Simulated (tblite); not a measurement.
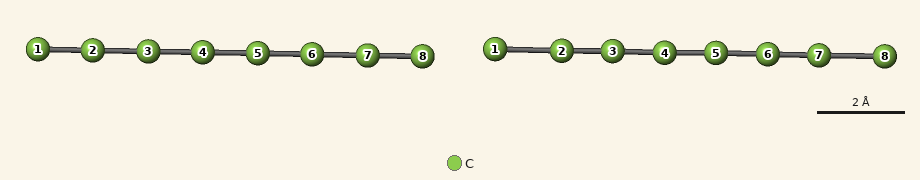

Two geometries of C8 (multiplicity 3), drawn at one scale. One is the start of a relaxation, the other its converged end. The picture is a ball-and-stick view, seen face on.

Level of theory: GFN2-xTB geometry optimisation, gas phase in tblite 0.8.0. 

Which geometry has the lower energy?

Answer. The left one is the relaxed one. Over 15 geometry steps the energy falls by 388.6 kJ/mol. C2 moves most after the best rigid fit: 0.21 Å. Among the contacts that change: C1–C2 1.554 → 1.278 Å, C7–C8 1.532 → 1.277 Å, C2–C3 1.185 → 1.297 Å, C6–C7 1.195 → 1.297 Å.

Run time: the GFN2-xTB geometry optimisation behind this (8 atoms in its input) took 0.07 s of wall time on one thread of Arm Neoverse V1, with a peak memory of 0.18 GiB. The host was shared with other jobs.
